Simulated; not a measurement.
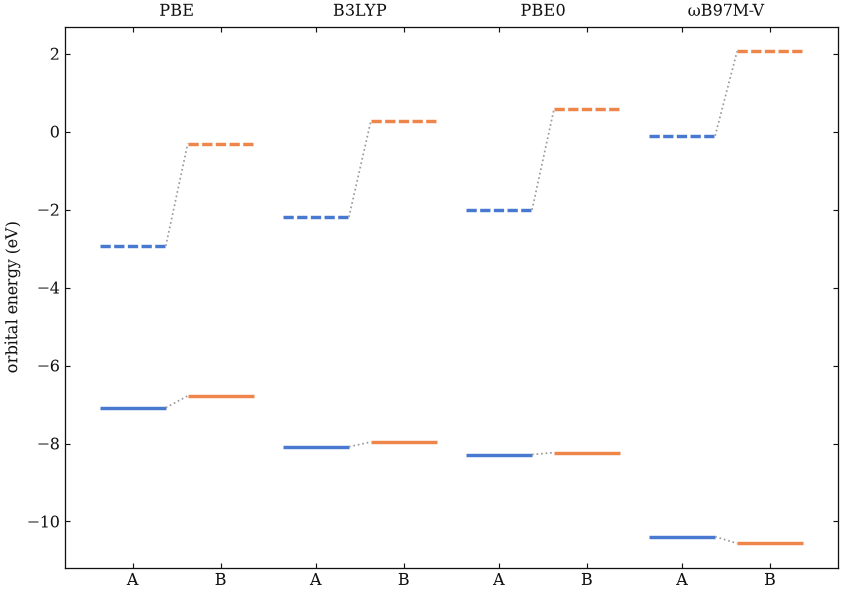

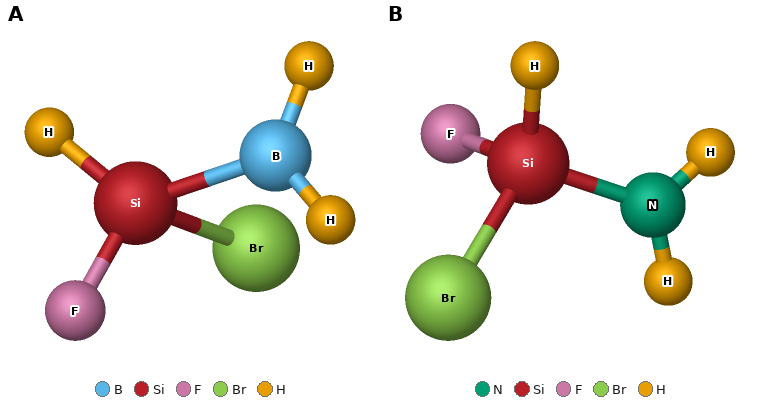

One change: A, BSiH₃BrF (SMILES B[Si@H](F)Br), becomes B, SiNH₃BrF (SMILES N[Si@@H](F)Br). BH₂ on Si is replaced by NH₂. HOMO (solid) and LUMO (dashed) computed in def2-TZVPP at PBE0-D4/def2-TZVP geometries, both minima by their frequencies, gas phase. Empty levels above zero depend strongly on the basis.

What does the change do to HOMO and LUMO?

PBE: the HOMO rises by 0.30 eV, the LUMO rises by 2.63 eV, and the separation goes from 4.15 to 6.47 eV. B3LYP: the HOMO rises by 0.12 eV, the LUMO rises by 2.46 eV, and the separation goes from 5.89 to 8.23 eV. PBE0: the HOMO rises by 0.05 eV, the LUMO rises by 2.58 eV, and the separation goes from 6.28 to 8.81 eV. ωB97M-V: the HOMO falls by 0.17 eV, the LUMO rises by 2.17 eV, and the separation goes from 10.28 to 12.62 eV.

Do the functionals agree on the effect?

Not on every direction; the HOMO shift lies between −0.17 and 0.30 eV and the LUMO shift between 2.17 and 2.63 eV, while the separations themselves differ by up to 6.2 eV between functionals.
